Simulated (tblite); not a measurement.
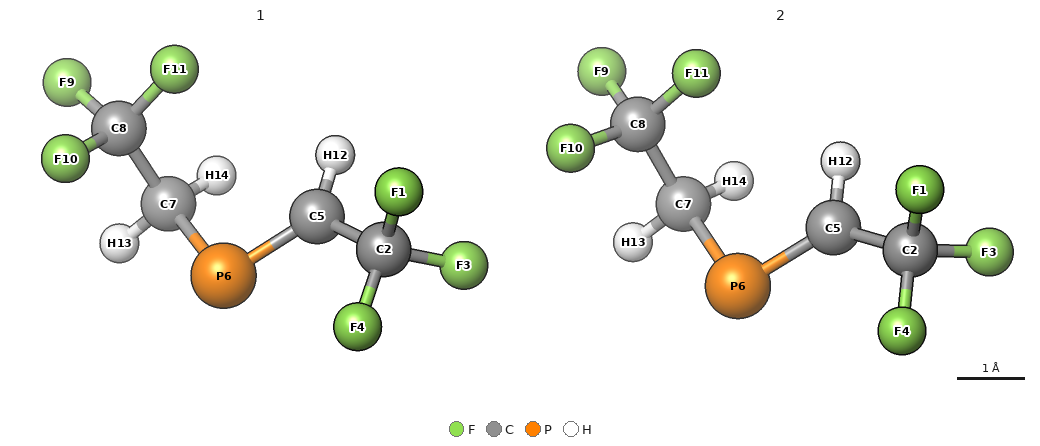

Two geometries of C4H3F6P, drawn at one scale. One is the start of a relaxation, the other its converged end. The picture is a ball-and-stick view, seen at a tilt.

Level of theory: GFN2-xTB geometry optimisation, gas phase in tblite 0.8.0. 

Which one is relaxed?

Structure 1 is the relaxed one. The largest move after the best rigid fit is that of F4, 0.38 Å. Largest moves by element: F 0.38 Å, H 0.26 Å, P 0.20 Å, C 0.20 Å. Among the contacts that change: C5–P6 1.726 → 1.671 Å, C5–H12 1.109 → 1.079 Å, C2–C5 1.507 → 1.483 Å, C8–F9 1.359 → 1.339 Å. Bond angles that change, for instance: C2–C5–P6 131.9° → 118.4°, P6–C5–H12 115.2° → 127.0°, P6–C7–C8 115.9° → 109.2°. The energy falls by 28.3 kJ/mol in 78 geometry steps.
